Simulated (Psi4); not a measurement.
**C₂H₂AlF₂: single-point calculation**

C₂H₂AlF₂, multiplicity 2, computed with CAM-B3LYP/def2-SVP, UKS (Psi4 1.11).

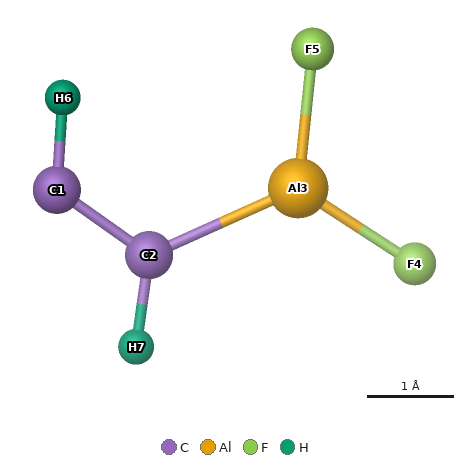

The structure as given in the input (ball-and-stick view, seen on its broad side; atoms are numbered from 1 in the order of the input). Sticks mark near contacts. Bond lengths as drawn: Al–C 1.92 Å, Al–F 1.64 Å, C–C 1.33 Å and C–H 1.09 Å.

Input (c2h2alf2.py):
```python
import psi4
from rdkit import Chem

psi4.set_memory('1600 MB')
psi4.set_num_threads(1)
psi4.core.set_output_file('c2h2alf2.out', False)

rd = Chem.SDMolSupplier('c2h2alf2.sdf', removeHs=False, sanitize=False)[0]
xyz = rd.GetConformer().GetPositions()
atoms = '\n'.join(f'{a.GetSymbol()} {x:.4f} {y:.4f} {z:.4f}' for a, (x, y, z) in zip(rd.GetAtoms(), xyz))
m = psi4.geometry('0 2\n' + atoms + '\nsymmetry c1')

psi4.set_options({
    'reference': 'uks',
})

e, wfn = psi4.energy('cam-b3lyp/def2-SVP', return_wfn=True)
print('E =', round(e, 9))
```

File c2h2alf2.sdf:
```

     RDKit          3D

  7  6  0  0  0  0  0  0  0  0999 V2000
    0.4453    0.0013    1.3238 C   0  0  0  0  0  2  0  0  0  0  0  0
   -0.2282   -0.5694    0.3226 C   0  0  0  0  0  3  0  0  0  0  0  0
   -0.2806    0.2514   -1.4079 Al  0  0  0  0  0  3  0  0  0  0  0  0
   -1.0905   -0.4019   -2.6778 F   0  0  0  0  0  0  0  0  0  0  0  0
    0.5096    1.6698   -1.6603 F   0  0  0  0  0  0  0  0  0  0  0  0
    0.9813    0.9387    1.1984 H   0  0  0  0  0  0  0  0  0  0  0  0
   -0.7394   -1.5082    0.5281 H   0  0  0  0  0  0  0  0  0  0  0  0
  2  1  1  0
  3  2  1  0
  4  3  1  0
  5  3  1  0
  6  1  1  0
  7  2  1  0
M  RAD  2   1   3   2   2
M  END
$$$$
```

Run on 1 thread of Intel Xeon @ 2.50GHz (Skylake/Cascade Lake), 176 GiB of memory available, shared host.

Launch command:
```bash
python c2h2alf2.py
```

What the program printed:
```
=> Loading Basis Set <=

    Name: DEF2-SVP
    Role: ORBITAL
    Keyword: BASIS

         ---------------------------------------------------------
                                   SCF
                              UKS Reference
                        1 Threads,   1525 MiB Core
         ---------------------------------------------------------

  ==> Geometry <==

    Molecular point group: c1
    Full point group: C1

    Geometry (in Angstrom), charge = 0, multiplicity = 2:

       Center              X                  Y                   Z               Mass
    ------------   -----------------  -----------------  -----------------  -----------------
         C            0.618478452571    -0.256739860996     2.410767013873    12.000000000000
         C           -0.055021547429    -0.827439860996     1.409567013873    12.000000000000
         AL          -0.107421547429    -0.006639860996    -0.320932986127    26.981538530000
         F           -0.917321547429    -0.659939860996    -1.590832986127    18.998403162730
         F            0.682778452571     1.411760139004    -0.573332986127    18.998403162730
         H            1.154478452571     0.680660139004     2.285367013873     1.007825032230
         H           -0.566221547429    -1.766239860996     1.615067013873     1.007825032230

  Running in c1 symmetry.

  Rotational constants: A =      0.21631  B =      0.09867  C =      0.06776 [cm^-1]
  Rotational constants: A =   6484.79831  B =   2957.95575  C =   2031.37207 [MHz]
  Nuclear repulsion =  193.562419222961694

  Charge       = 0
  Multiplicity = 2
  Electrons    = 45
  Nalpha       = 23
  Nbeta        = 22

  ==> Algorithm <==

  SCF Algorithm Type is DF.
  DIIS enabled.
  MOM disabled.
  Fractional occupation disabled.
  Guess Type is SAD.
  Energy threshold   = 1.00e-06
  Density threshold  = 1.00e-06
  Integral threshold = 1.00e-12

  ==> Primary Basis <==

  Basis Set: DEF2-SVP
    Blend: DEF2-SVP
    Number of shells: 38
    Number of basis functions: 84
    Number of Cartesian functions: 89
    Spherical Harmonics?: true
    Max angular momentum: 2

  ==> DFT Potential <==

   => LibXC <=

    Version 7.1.2

   => Composite Functional: CAM-B3LYP <=

    CAM-B3LYP Hyb-GGA Exchange-Correlation Functional

    Deriv               =              1
    GGA                 =           TRUE
    Meta                =          FALSE

    Exchange Hybrid     =           TRUE
    MP2 Hybrid          =          FALSE

   => Exchange Functionals <=

    0.3500         Becke 88 [omega = 0.3300]
    0.4600   Short-range recipe for B88 functional - erf [omega = 0.3300]

   => Exact (HF) Exchange <=

    0.4600            HF,LR [omega = 0.3300]
    0.1900               HF

   => Correlation Functionals <=

    0.1900   Vosko, Wilk & Nusair (VWN5)
    0.8100   Lee, Yang & Parr

   => LibXC Density Thresholds  <==

    XC_HYB_GGA_XC_CAM_B3LYP:  1.00E-14

   => Molecular Quadrature <=

    Radial Scheme          =       TREUTLER
    Pruning Scheme         =           NONE
    Nuclear Scheme         =       TREUTLER

    Blocking Scheme        =         OCTREE
    BS radius alpha        =              1
    Pruning alpha          =              1
    Radial Points          =             75
    Spherical Points       =            302
    Total Points           =         152245
    Total Blocks           =           1202
    Max Points             =            256
    Max Functions          =             82
    Weights Tolerance      =       1.00E-15

   => Loading Basis Set <=

    Name: (DEF2-SVP AUX)
    Role: JKFIT
    Keyword: DF_BASIS_SCF

  ==> Integral Setup <==

  DFHelper Memory: AOs need 0.074 GiB; user supplied 0.847 GiB.
  SCF_SUBTYPE=INCORE selected. In-core MEM_DF algorithm will be used.
  Using in-core AOs.

  ==> MemDFJK: Density-Fitted J/K Matrices <==

    J tasked:                   Yes
    K tasked:                   Yes
    wK tasked:                  Yes
    Omega:                3.300E-01
    Memory [MiB]:               867
    Algorithm:                 Core
    Schwarz Cutoff:           1E-12
    Mask sparsity (%):       4.0249
    Fitting Condition:        1E-10

   => Auxiliary Basis Set <=

  Basis Set: (DEF2-SVP AUX)
    Blend: DEF2-UNIVERSAL-JKFIT
    Number of shells: 150
    Number of basis functions: 468
    Number of Cartesian functions: 559
    Spherical Harmonics?: true
    Max angular momentum: 4

  Cached 100.0% of DFT collocation blocks in 0.270 [GiB].

  Minimum eigenvalue in the overlap matrix is 3.6518307769E-03.
  Reciprocal condition number of the overlap matrix is 7.3732134736E-04.
    Using symmetric orthogonalization.

  ==> Pre-Iterations <==

  SCF Guess: Superposition of Atomic Densities via on-the-fly atomic UHF (no occupation information).

   -------------------------
    Irrep   Nso     Nmo
   -------------------------
     A         84      84
   -------------------------
    Total      84      84
   -------------------------

  ==> Iterations <==

                           Total Energy        Delta E     RMS |[F,P]|

   @DF-UKS iter SAD:  -518.01723153405123   -5.18017e+02   0.00000e+00
   @DF-UKS iter   1:  -518.95612471562492   -9.38893e-01   8.97386e-03 DIIS/ADIIS
   @DF-UKS iter   2:  -518.92876631546676    2.73584e-02   1.03607e-02 DIIS/ADIIS
   @DF-UKS iter   3:  -519.19636335739176   -2.67597e-01   9.69459e-04 DIIS/ADIIS
   @DF-UKS iter   4:  -519.19962336781225   -3.26001e-03   2.42354e-04 DIIS/ADIIS
   @DF-UKS iter   5:  -519.20001199354363   -3.88626e-04   8.92228e-05 DIIS
   @DF-UKS iter   6:  -519.20009605836958   -8.40648e-05   6.15771e-05 DIIS
   @DF-UKS iter   7:  -519.20015466439679   -5.86060e-05   3.10879e-05 DIIS
   @DF-UKS iter   8:  -519.20018684568515   -3.21813e-05   1.63154e-05 DIIS
   @DF-UKS iter   9:  -519.20019949807465   -1.26524e-05   9.70877e-06 DIIS
   @DF-UKS iter  10:  -519.20020180688346   -2.30881e-06   5.47771e-06 DIIS
   @DF-UKS iter  11:  -519.20020235440848   -5.47525e-07   9.82623e-07 DIIS
  Energy and wave function converged.

  ==> Post-Iterations <==

   Electrons on quadrature grid:
      Nalpha   =   23.0000421893 ; deviation = 4.219e-05
      Nbeta    =   22.0000413627 ; deviation = 4.136e-05
      Ntotal   =   45.0000835520 ; deviation = 8.355e-05

   @Spin Contamination Metric:   1.343212860E-02
   @S^2 Expected:                7.500000000E-01
   @S^2 Observed:                7.634321286E-01
   @S   Expected:                5.000000000E-01
   @S   Observed:                5.000000000E-01

    Orbital Energies [Eh]
    ---------------------

    Alpha Occupied:

       1A    -56.149595     2A    -24.732847     3A    -24.732524
       4A    -10.314903     5A    -10.271612     6A     -4.253893
       7A     -2.813183     8A     -2.808888     9A     -2.806604
      10A     -1.212891    11A     -1.203737    12A     -0.852426
      13A     -0.647727    14A     -0.558344    15A     -0.516731
      16A     -0.510223    17A     -0.494960    18A     -0.494050
      19A     -0.476423    20A     -0.471151    21A     -0.464985
      22A     -0.369179    23A     -0.317229

    Alpha Virtual:

      24A     -0.011741    25A      0.016549    26A      0.079485
      27A      0.109551    28A      0.137741    29A      0.160231
      30A      0.200514    31A      0.228624    32A      0.335001
      33A      0.340104    34A      0.425308    35A      0.456340
      36A      0.479564    37A      0.498643    38A      0.504828
      39A      0.531586    40A      0.577767    41A      0.629400
      42A      0.651338    43A      0.657667    44A      0.672867
      45A      0.711667    46A      0.741326    47A      0.823430
      48A      0.904286    49A      0.916059    50A      1.028401
      51A      1.287132    52A      1.287546    53A      1.309454
      54A      1.310433    55A      1.345498    56A      1.361652
      57A      1.396285    58A      1.453912    59A      1.538319
      60A      1.657481    61A      1.702228    62A      1.782005
      63A      1.832018    64A      1.876452    65A      1.920892
      66A      1.998752    67A      2.132166    68A      2.195700
      69A      2.293209    70A      2.455494    71A      2.469973
      72A      2.768950    73A      2.969263    74A      3.061826
      75A      3.152878    76A      3.153813    77A      3.156065
      78A      3.166300    79A      3.193737    80A      3.223358
      81A      3.254061    82A      3.342189    83A      3.489299
      84A      3.685114

    Beta Occupied:

       1A    -56.149124     2A    -24.732565     3A    -24.732454
       4A    -10.298792     5A    -10.272765     6A     -4.253182
       7A     -2.812749     8A     -2.808455     9A     -2.805561
      10A     -1.212470    11A     -1.203319    12A     -0.834684
      13A     -0.627775    14A     -0.554963    15A     -0.514998
      16A     -0.503970    17A     -0.494008    18A     -0.483468
      19A     -0.476456    20A     -0.468009    21A     -0.439087
      22A     -0.360753

    Beta Virtual:

      23A     -0.054095    24A      0.002434    25A      0.020687
      26A      0.082329    27A      0.114578    28A      0.139889
      29A      0.166431    30A      0.203170    31A      0.232519
      32A      0.342019    33A      0.344627    34A      0.432536
      35A      0.463420    36A      0.503468    37A      0.507976
      38A      0.526974    39A      0.534311    40A      0.587471
      41A      0.645917    42A      0.655977    43A      0.657119
      44A      0.679382    45A      0.724071    46A      0.748378
      47A      0.836057    48A      0.908963    49A      0.927558
      50A      1.034907    51A      1.288342    52A      1.288625
      53A      1.309872    54A      1.318065    55A      1.346146
      56A      1.362014    57A      1.417326    58A      1.454366
      59A      1.567211    60A      1.680566    61A      1.702978
      62A      1.801277    63A      1.835741    64A      1.892359
      65A      1.927922    66A      2.017320    67A      2.154302
      68A      2.216389    69A      2.307663    70A      2.474684
      71A      2.484372    72A      2.788377    73A      2.982703
      74A      3.084327    75A      3.152924    76A      3.153912
      77A      3.156218    78A      3.166489    79A      3.194565
      80A      3.223564    81A      3.254423    82A      3.342652
      83A      3.490351    84A      3.685627

    Final Occupation by Irrep:
              A
    DOCC [    22 ]
    SOCC [     1 ]
    NA   [    23 ]
    NB   [    22 ]

  @DF-UKS Final Energy:  -519.20020235440848

   => Energetics <=

    Nuclear Repulsion Energy =            193.5624192229616938
    One-Electron Energy =               -1104.7564839555934668
    Two-Electron Energy =                 430.1463417393289888
    DFT Exchange-Correlation Energy =     -38.1524793611057476
    Empirical Dispersion Energy =           0.0000000000000000
    VV10 Nonlocal Energy =                  0.0000000000000000
    Total Energy =                       -519.2002023544084750

  UHF NO Occupations:
  HONO-2 :   21  A 1.9991017
  HONO-1 :   22  A 1.9945349
  HONO-0 :   23  A 1.0000000
  LUNO+0 :   24  A 0.0054651
  LUNO+1 :   25  A 0.0008983
  LUNO+2 :   26  A 0.0002030
  LUNO+3 :   27  A 0.0000906

Computation Completed

Properties will be evaluated at   0.000000,   0.000000,   0.000000 [a0]

Properties computed using the SCF density matrix

 Multipole Moments:

 ------------------------------------------------------------------------------------
     Multipole            Electronic (a.u.)      Nuclear  (a.u.)        Total (a.u.)
 ------------------------------------------------------------------------------------

 L = 1.  Multiply by 2.5417464519 to convert [e a0] to [Debye]
 Dipole X            :         -0.8496059            0.8723550            0.0227490
 Dipole Y            :          1.5302582           -1.7207728           -0.1905146
 Dipole Z            :         -5.5613178            5.9957526            0.4344348
 Magnitude           :                                                    0.4749178

 ------------------------------------------------------------------------------------

	total time  =         12 seconds =       0.20 minutes
```

Standard output:
```
E = -519.200202354
```

Summary:

```json
{"quantity": "outcome", "value": "converged"}
{"quantity": "total energy", "value": "−519.200202 hartree"}
{"quantity": "basis functions", "value": "84"}
{"quantity": "⟨S²⟩", "value": "0.763"}
{"quantity": "dipole moment", "value": "1.21 D"}
{"quantity": "wall time", "value": "14 s"}
{"quantity": "peak memory", "value": "0.59 GiB"}
```
